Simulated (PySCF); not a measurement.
# CH9BOSi2: core binding energies at several levels of theory, part 2 of 4

PySCF 2.14.0. Atoms count from 0.

## Step 4: Core holes by ΔSCF: PBE0, X2C

The job: settings as JSON, then the geometry in Å.

```
{"job": {"kind": "xps", "xc": "PBE0"}, "charge": 0, "multiplicity": 1}
B     -2.661613     0.290106     0.173456
C     -1.570765     1.056859    -0.627128
O     -0.244567     1.031669    -0.151825
Si     0.764687    -0.286653    -0.325405
Si     2.754732     0.253405     0.777295
H     -3.797544     0.333954    -0.240836
H     -2.416836    -0.309592     1.193563
H     -1.632584     0.777338    -1.702937
H     -1.916715     2.114152    -0.629549
H      1.001316    -0.570307    -1.780900
H      0.137875    -1.520004     0.257052
H      2.492686     0.499326     2.228021
H      3.721260    -0.881893     0.647665
H      3.365974     1.477417     0.175418
```

Level: delta-SCF UKS PBE0, pcX-2 on the ionised atom, pcseg-1 elsewhere, spin-free X2C.

Output:

```text
ground state, core basis on atom 0 (B), 154 functions
  cycle   1  E = -723.20747910  |g| = 5.69e-01
  cycle   2  E = -723.08802388  |g| = 9.69e-01
  cycle   3  E = -723.27181875  |g| = 5.16e-02
  cycle   4  E = -723.27238492  |g| = 1.51e-02
  cycle   5  E = -723.27245503  |g| = 3.59e-03
  cycle   6  E = -723.27245889  |g| = 7.43e-04
  cycle   7  E = -723.27245893  |g| = 1.93e-04
  E(ground) = -723.27244966 Eh
hole in B 1s of atom 0
  cycle   1  E = -715.66321199  |g| = 1.15e+00
  cycle   2  E = -714.05467199  |g| = 1.74e+00
  cycle   3  E = -715.91258199  |g| = 4.57e-01
  cycle   4  E = -716.05771087  |g| = 1.34e-01
  cycle   5  E = -716.06663814  |g| = 1.01e-01
  cycle   6  E = -716.07014600  |g| = 5.26e-02
  cycle   7  E = -716.07128172  |g| = 3.52e-02
  cycle   8  E = -716.07210773  |g| = 2.16e-02
  cycle   9  E = -716.07273111  |g| = 5.93e-03
  cycle  10  E = -716.07278459  |g| = 2.34e-03
  cycle  11  E = -716.07278536  |g| = 2.97e-03
  cycle  12  E = -716.07279270  |g| = 5.10e-04
  cycle  13  E = -716.07279280  |g| = 4.09e-04
  E(ion) = -716.07277166 Eh   <S^2> = 1.0379   hole on atom = 1.000   binding energy = 195.913 eV
ground state, core basis on atom 1 (C), 154 functions
  cycle   1  E = -723.28071050  |g| = 5.84e-02
  cycle   2  E = -723.28070357  |g| = 1.61e-02
  cycle   3  E = -723.28070510  |g| = 1.60e-02
  cycle   4  E = -723.28075931  |g| = 1.93e-03
  cycle   5  E = -723.28076010  |g| = 2.66e-04
  E(ground) = -723.28072941 Eh
hole in C 1s of atom 1
  cycle   1  E = -712.01553774  |g| = 1.51e+00
  cycle   2  E = -711.00828572  |g| = 1.99e+00
  cycle   3  E = -712.50240957  |g| = 3.77e-01
  cycle   4  E = -712.55251600  |g| = 2.15e-01
  cycle   5  E = -712.56857654  |g| = 6.90e-02
  cycle   6  E = -712.57039374  |g| = 1.00e-02
  cycle   7  E = -712.57046224  |g| = 2.40e-03
  cycle   8  E = -712.57047031  |g| = 9.55e-04
  cycle   9  E = -712.57047183  |g| = 3.61e-04
  E(ion) = -712.57034463 Eh   <S^2> = 0.7643   hole on atom = 1.000   binding energy = 291.444 eV
ground state, core basis on atom 2 (O), 154 functions
  cycle   1  E = -723.31163953  |g| = 9.27e-02
  cycle   2  E = -723.31139849  |g| = 5.02e-02
  cycle   3  E = -723.31147240  |g| = 4.66e-02
  cycle   4  E = -723.31183572  |g| = 2.79e-03
  cycle   5  E = -723.31183945  |g| = 4.85e-04
  E(ground) = -723.31146732 Eh
hole in O 1s of atom 2
  cycle   1  E = -702.73971435  |g| = 2.24e+00
  cycle   2  E = -702.36830198  |g| = 2.14e+00
  cycle   3  E = -703.53768914  |g| = 3.25e-01
  cycle   4  E = -703.57099255  |g| = 7.18e-02
  cycle   5  E = -703.57344764  |g| = 1.89e-02
  cycle   6  E = -703.57362043  |g| = 3.61e-03
  cycle   7  E = -703.57362746  |g| = 1.07e-03
  cycle   8  E = -703.57362870  |g| = 2.95e-04
  E(ion) = -703.57304297 Eh   <S^2> = 0.7584   hole on atom = 1.000   binding energy = 537.110 eV
ground state, core basis on atom 3 (Si), 165 functions
  cycle   1  E = -723.35009202  |g| = 2.16e-01
  cycle   2  E = -723.34933410  |g| = 9.13e-02
  cycle   3  E = -723.34909606  |g| = 9.53e-02
  cycle   4  E = -723.35077172  |g| = 7.26e-03
  cycle   5  E = -723.35077978  |g| = 6.96e-04
  cycle   6  E = -723.35078104  |g| = 1.36e-04
  E(ground) = -723.35073785 Eh
hole in Si 1s of atom 3
  cycle   1  E = -654.47719728  |g| = 4.38e+00
  cycle   2  E = -654.83206053  |g| = 1.93e+00
  cycle   3  E = -655.35970626  |g| = 6.24e-01
  cycle   4  E = -655.52181024  |g| = 3.09e-01
  cycle   5  E = -655.55566175  |g| = 1.13e-01
  cycle   6  E = -655.56156089  |g| = 9.76e-03
  cycle   7  E = -655.56159289  |g| = 4.87e-03
  cycle   8  E = -655.56160466  |g| = 6.17e-04
  cycle   9  E = -655.56160558  |g| = 1.64e-04
  E(ion) = -655.56148712 Eh   <S^2> = 0.7519   hole on atom = 1.000   binding energy = 1844.639 eV
hole in Si 2p of atom 3
  cycle   1  E = -719.08979319  |g| = 1.22e+00
  cycle   2  E = -719.09451869  |g| = 9.65e-01
  cycle   3  E = -719.39951321  |g| = 2.19e-01
  cycle   4  E = -719.41841457  |g| = 1.15e-01
  cycle   5  E = -719.42302225  |g| = 3.34e-02
  cycle   6  E = -719.42359069  |g| = 4.06e-03
  cycle   7  E = -719.42359763  |g| = 1.10e-03
  cycle   8  E = -719.42359843  |g| = 3.20e-04
  E(ion) = -719.42348614 Eh   <S^2> = 0.7524   hole on atom = 1.002   binding energy = 106.866 eV
  2p3/2 = 106.633 eV   2p1/2 = 107.249 eV
ground state, core basis on atom 4 (Si), 165 functions
  cycle   1  E = -723.34257081  |g| = 2.07e-01
  cycle   2  E = -723.34262309  |g| = 2.23e-02
  cycle   3  E = -723.34260345  |g| = 2.13e-02
  cycle   4  E = -723.34267249  |g| = 6.50e-03
  cycle   5  E = -723.34268140  |g| = 4.19e-04
  E(ground) = -723.34262723 Eh
hole in Si 1s of atom 4
  cycle   1  E = -654.49023738  |g| = 4.38e+00
  cycle   2  E = -655.01549227  |g| = 1.83e+00
  cycle   3  E = -655.48926175  |g| = 4.12e-01
  cycle   4  E = -655.56538747  |g| = 1.31e-01
  cycle   5  E = -655.57491573  |g| = 4.33e-02
  cycle   6  E = -655.57563528  |g| = 9.08e-03
  cycle   7  E = -655.57566572  |g| = 3.08e-03
  cycle   8  E = -655.57566972  |g| = 4.34e-04
  E(ion) = -655.57563101 Eh   <S^2> = 0.7520   hole on atom = 1.000   binding energy = 1844.034 eV
hole in Si 2p of atom 4
  cycle   1  E = -719.09970683  |g| = 1.22e+00
  cycle   2  E = -719.20083793  |g| = 8.58e-01
  cycle   3  E = -719.42696317  |g| = 8.96e-02
  cycle   4  E = -719.43141690  |g| = 4.52e-02
  cycle   5  E = -719.43226782  |g| = 2.16e-02
  cycle   6  E = -719.43246413  |g| = 2.99e-03
  cycle   7  E = -719.43246824  |g| = 1.07e-03
  cycle   8  E = -719.43247024  |g| = 3.60e-04
  E(ion) = -719.43243276 Eh   <S^2> = 0.7529   hole on atom = 1.002   binding energy = 106.402 eV
  2p3/2 = 106.199 eV   2p1/2 = 106.815 eV
```

Run time: 56 s. Hardware: 1 thread of Arm Neoverse V1, shared host; peak memory 0.73 GiB.

Binding energies by hole, beside the orbital energy of the ground state; the difference holds orbital relaxation and, for a density functional, its self-interaction error:

```
       hole  stands for                   environment  ΔSCF (eV; 2p as the shell's mean)  −ε (eV)   ⟨S²⟩
  B1s on B0          B0        boron bonded to C, 2 H                  195.91 (doubtful)    185.0  1.038
  C1s on C1          C1     sp3 CH2 bonded to B and O                             291.44    279.6  0.764
  O1s on O2          O2        oxygen bonded to C, Si                             537.11    523.0  0.758
Si1s on Si3         Si3  silicon bonded to O, Si, 2 H                            1844.64   1807.1  0.752
Si2p on Si3         Si3  silicon bonded to O, Si, 2 H                             106.84     99.9  0.752
Si1s on Si4         Si4     silicon bonded to Si, 3 H                            1844.03   1806.5  0.752
Si2p on Si4         Si4     silicon bonded to Si, 3 H                             106.40     99.5  0.753
```

Doubtful: the ion did not converge, its hole moved, or its ⟨S²⟩ is well above 0.75.

With the spin-orbit splitting: Si3 2p3/2 106.63, 2p1/2 107.25 eV; Si4 2p3/2 106.20, 2p1/2 106.81 eV. The table gives each 2p level as the mean over the whole 2p shell (two parts 2p3/2, one part 2p1/2), which differs a little from the single hole in the log.

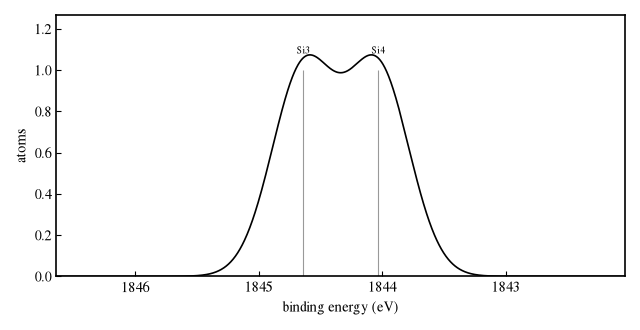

The Si1s photoelectron lines, weighted by the number of atoms. Lines are broadened to a width of 0.60 eV (Gaussian).

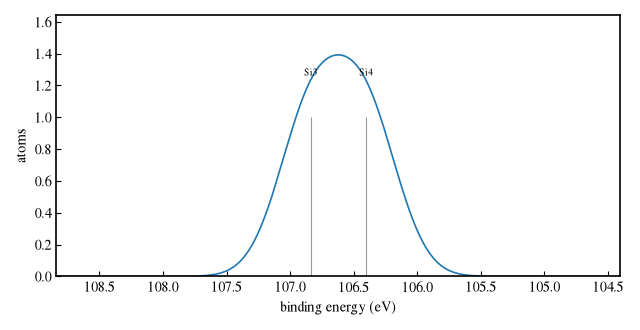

The Si2p photoelectron lines, weighted by the number of atoms. Lines are broadened to a width of 0.60 eV (Gaussian).

## Step 5: X-ray photoelectron lines: PBE, X2C

The job, as its differences from that of step 4:

```diff
@@ -1,2 +1,2 @@
-{"job": {"kind": "xps", "xc": "PBE0"}, "charge": 0, "multiplicity": 1}
+{"job": {"kind": "xps", "xc": "PBE"}, "charge": 0, "multiplicity": 1}
 B     -2.661613     0.290106     0.173456
```

Method: delta-SCF UKS PBE, pcX-2 on the ionised atom, pcseg-1 elsewhere, spin-free X2C.

Output:

```text
ground state, core basis on atom 0 (B), 154 functions
  cycle   1  E = -723.10635850  |g| = 6.69e-01
  cycle   2  E = -722.60343848  |g| = 1.68e+00
  cycle   3  E = -723.19696950  |g| = 1.20e-01
  cycle   4  E = -723.20034985  |g| = 5.68e-02
  cycle   5  E = -723.20125423  |g| = 1.58e-02
  cycle   6  E = -723.20132212  |g| = 4.24e-03
  cycle   7  E = -723.20132499  |g| = 7.70e-04
  cycle   8  E = -723.20132480  |g| = 1.47e-04
  E(ground) = -723.20127010 Eh
hole in B 1s of atom 0
  cycle   1  E = -715.60245850  |g| = 1.16e+00
  cycle   2  E = -713.46133704  |g| = 2.06e+00
  cycle   3  E = -715.85105840  |g| = 4.75e-01
  cycle   4  E = -715.33654016  |g| = 8.40e-01
  cycle   5  E = -715.99542288  |g| = 1.54e-01
  cycle   6  E = -715.56472092  |g| = 6.52e-01
  cycle   7  E = -715.84058621  |g| = 4.19e-01
  cycle   8  E = -715.91306071  |g| = 3.01e-01
  cycle   9  E = -715.95798138  |g| = 2.50e-01
  cycle  10  E = -715.95413195  |g| = 2.47e-01
  cycle  11  E = -715.98391739  |g| = 2.00e-01
  cycle  12  E = -715.96668292  |g| = 2.29e-01
  cycle  13  E = -715.93980491  |g| = 2.62e-01
  cycle  14  E = -715.93731184  |g| = 2.66e-01
  cycle  15  E = -715.93737115  |g| = 2.66e-01
  cycle  16  E = -715.96281230  |g| = 2.25e-01
  cycle  17  E = -716.02585306  |g| = 5.92e-02
  cycle  18  E = -716.02824288  |g| = 3.50e-02
  cycle  19  E = -716.02494577  |g| = 6.53e-02
  cycle  20  E = -716.02911668  |g| = 2.23e-02
  cycle  21  E = -716.02970708  |g| = 3.81e-03
  cycle  22  E = -716.02972374  |g| = 1.13e-03
  cycle  23  E = -716.02972392  |g| = 5.87e-04
  cycle  24  E = -716.02972450  |g| = 1.77e-04
  E(ion) = -716.02965970 Eh   <S^2> = 1.1332   hole on atom = 1.000   binding energy = 195.149 eV
ground state, core basis on atom 1 (C), 154 functions
  cycle   1  E = -723.20904644  |g| = 7.29e-02
  cycle   2  E = -723.20894655  |g| = 2.82e-02
  cycle   3  E = -723.20885096  |g| = 3.60e-02
  cycle   4  E = -723.20911161  |g| = 6.06e-03
  cycle   5  E = -723.20911855  |g| = 7.62e-04
  cycle   6  E = -723.20911942  |g| = 1.16e-04
  E(ground) = -723.20903402 Eh
hole in C 1s of atom 1
  cycle   1  E = -711.95539400  |g| = 1.52e+00
  cycle   2  E = -709.01125276  |g| = 2.73e+00
  cycle   3  E = -712.22008846  |g| = 7.82e-01
  cycle   4  E = -712.38664505  |g| = 5.84e-01
  cycle   5  E = -712.50348006  |g| = 1.42e-01
  cycle   6  E = -712.51248971  |g| = 3.06e-02
  cycle   7  E = -712.51315473  |g| = 6.85e-03
  cycle   8  E = -712.51318991  |g| = 1.45e-03
  cycle   9  E = -712.51319078  |g| = 4.89e-04
  E(ion) = -712.51298607 Eh   <S^2> = 0.7618   hole on atom = 1.000   binding energy = 291.054 eV
ground state, core basis on atom 2 (O), 154 functions
  cycle   1  E = -723.23909396  |g| = 1.16e-01
  cycle   2  E = -723.23800953  |g| = 8.81e-02
  cycle   3  E = -723.23799269  |g| = 8.94e-02
  cycle   4  E = -723.23937630  |g| = 5.83e-03
  cycle   5  E = -723.23938445  |g| = 1.23e-03
  cycle   6  E = -723.23938430  |g| = 2.45e-04
  E(ground) = -723.23885778 Eh
hole in O 1s of atom 2
  cycle   1  E = -702.67403145  |g| = 2.26e+00
  cycle   2  E = -701.36476597  |g| = 2.68e+00
  cycle   3  E = -703.36696120  |g| = 5.47e-01
  cycle   4  E = -703.46004362  |g| = 2.92e-01
  cycle   5  E = -703.50754997  |g| = 8.35e-02
  cycle   6  E = -703.51014150  |g| = 1.34e-02
  cycle   7  E = -703.51024370  |g| = 3.30e-03
  cycle   8  E = -703.51025190  |g| = 5.42e-04
  cycle   9  E = -703.51025288  |g| = 1.57e-04
  E(ion) = -703.50948327 Eh   <S^2> = 0.7568   hole on atom = 1.000   binding energy = 536.864 eV
ground state, core basis on atom 3 (Si), 165 functions
  cycle   1  E = -723.27855165  |g| = 2.74e-01
  cycle   2  E = -723.27654435  |g| = 1.27e-01
  cycle   3  E = -723.27305769  |g| = 1.82e-01
  cycle   4  E = -723.27927754  |g| = 1.91e-02
  cycle   5  E = -723.27934587  |g| = 2.67e-03
  cycle   6  E = -723.27934984  |g| = 3.49e-04
  E(ground) = -723.27926508 Eh
hole in Si 1s of atom 3
  cycle   1  E = -654.43912764  |g| = 4.42e+00
  cycle   2  E = -653.09633348  |g| = 2.74e+00
  cycle   3  E = -652.13563163  |g| = 1.72e+00
  cycle   4  E = -651.05553715  |g| = 1.76e+00
  cycle   5  E = -655.49367958  |g| = 2.46e-01
  cycle   6  E = -655.50904964  |g| = 2.06e-01
  cycle   7  E = -655.52972229  |g| = 8.79e-02
  cycle   8  E = -655.53281671  |g| = 4.12e-02
  cycle   9  E = -655.53339311  |g| = 1.02e-02
  cycle  10  E = -655.53346869  |g| = 3.62e-03
  cycle  11  E = -655.53347844  |g| = 9.28e-04
  cycle  12  E = -655.53347990  |g| = 2.31e-04
  E(ion) = -655.53331566 Eh   <S^2> = 0.7515   hole on atom = 1.000   binding energy = 1843.461 eV
hole in Si 2p of atom 3
  cycle   1  E = -719.02730801  |g| = 1.23e+00
  cycle   2  E = -718.20299735  |g| = 1.58e+00
  cycle   3  E = -719.26545857  |g| = 3.72e-01
  cycle   4  E = -719.35014329  |g| = 1.80e-01
  cycle   5  E = -719.35550224  |g| = 1.45e-01
  cycle   6  E = -719.36455477  |g| = 1.75e-02
  cycle   7  E = -719.36470899  |g| = 5.57e-03
  cycle   8  E = -719.36472347  |g| = 1.45e-03
  cycle   9  E = -719.36472573  |g| = 3.79e-04
  E(ion) = -719.36456588 Eh   <S^2> = 0.7516   hole on atom = 1.002   binding energy = 106.524 eV
  2p3/2 = 106.281 eV   2p1/2 = 106.905 eV
ground state, core basis on atom 4 (Si), 165 functions
  cycle   1  E = -723.27149380  |g| = 2.66e-01
  cycle   2  E = -723.27149325  |g| = 4.02e-02
  cycle   3  E = -723.27124452  |g| = 4.97e-02
  cycle   4  E = -723.27166305  |g| = 1.77e-02
  cycle   5  E = -723.27171689  |g| = 2.24e-03
  cycle   6  E = -723.27171692  |g| = 1.55e-04
  E(ground) = -723.27160588 Eh
hole in Si 1s of atom 4
  cycle   1  E = -654.45107178  |g| = 4.42e+00
  cycle   2  E = -649.66187996  |g| = 3.09e+00
  cycle   3  E = -631.73660228  |g| = 3.55e+00
  cycle   4  E = -655.34001867  |g| = 5.43e-01
  cycle   5  E = -655.38691680  |g| = 5.63e-01
  cycle   6  E = -655.52771732  |g| = 1.86e-01
  cycle   7  E = -655.54459593  |g| = 4.21e-02
  cycle   8  E = -655.54535081  |g| = 1.45e-02
  cycle   9  E = -655.54546462  |g| = 5.54e-03
  cycle  10  E = -655.54548214  |g| = 1.55e-03
  cycle  11  E = -655.54548276  |g| = 2.52e-04
  E(ion) = -655.54540726 Eh   <S^2> = 0.7515   hole on atom = 1.000   binding energy = 1842.924 eV
hole in Si 2p of atom 4
  cycle   1  E = -719.03664489  |g| = 1.23e+00
  cycle   2  E = -716.50932263  |g| = 2.01e+00
  cycle   3  E = -719.06950090  |g| = 6.99e-01
  cycle   4  E = -719.33888977  |g| = 2.77e-01
  cycle   5  E = -719.35563828  |g| = 1.87e-01
  cycle   6  E = -719.37139058  |g| = 4.22e-02
  cycle   7  E = -719.37220275  |g| = 1.19e-02
  cycle   8  E = -719.37228225  |g| = 2.71e-03
  cycle   9  E = -719.37228606  |g| = 8.40e-04
  cycle  10  E = -719.37228665  |g| = 1.87e-04
  E(ion) = -719.37221090 Eh   <S^2> = 0.7518   hole on atom = 1.002   binding energy = 106.108 eV
  2p3/2 = 105.904 eV   2p1/2 = 106.527 eV
```

Wall time 32 s (1 thread of Arm Neoverse V1, shared host); peak memory 0.66 GiB.

Binding energies by hole, beside the orbital energy of the ground state; the difference holds orbital relaxation and, for a density functional, its self-interaction error:

```
       hole  stands for                   environment  ΔSCF (eV; 2p as the shell's mean)  −ε (eV)   ⟨S²⟩
  B1s on B0          B0        boron bonded to C, 2 H                  195.15 (doubtful)    177.4  1.133
  C1s on C1          C1     sp3 CH2 bonded to B and O                             291.05    270.4  0.762
  O1s on O2          O2        oxygen bonded to C, Si                             536.86    510.6  0.757
Si1s on Si3         Si3  silicon bonded to O, Si, 2 H                            1843.46   1783.9  0.751
Si2p on Si3         Si3  silicon bonded to O, Si, 2 H                             106.49     94.4  0.752
Si1s on Si4         Si4     silicon bonded to Si, 3 H                            1842.92   1783.4  0.752
Si2p on Si4         Si4     silicon bonded to Si, 3 H                             106.11     94.0  0.752
```

Doubtful: the ion did not converge, its hole moved, or its ⟨S²⟩ is well above 0.75.

With the spin-orbit splitting: Si3 2p3/2 106.28, 2p1/2 106.91 eV; Si4 2p3/2 105.90, 2p1/2 106.53 eV. The table gives each 2p level as the mean over the whole 2p shell (two parts 2p3/2, one part 2p1/2), which differs a little from the single hole in the log.

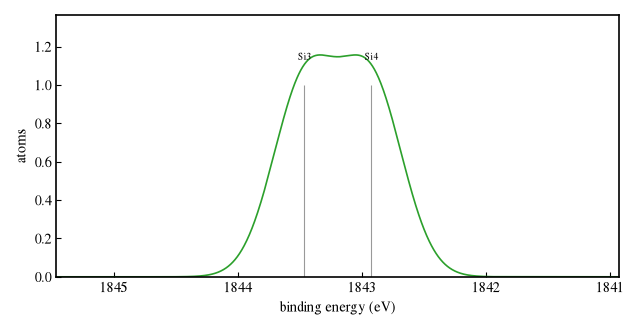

The Si1s photoelectron lines, weighted by the number of atoms. Lines are broadened to a width of 0.60 eV (Gaussian).

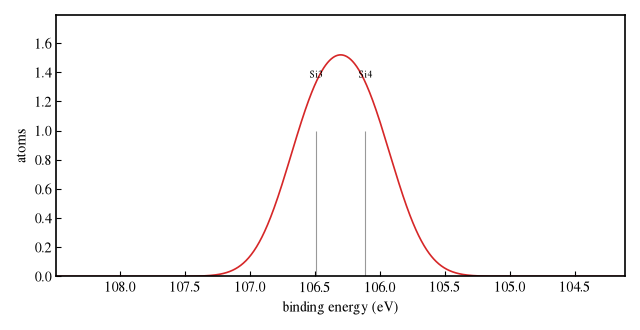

The Si2p photoelectron lines, weighted by the number of atoms. Lines are broadened to a width of 0.60 eV (Gaussian).

(Part 2 of 4 ends here.)
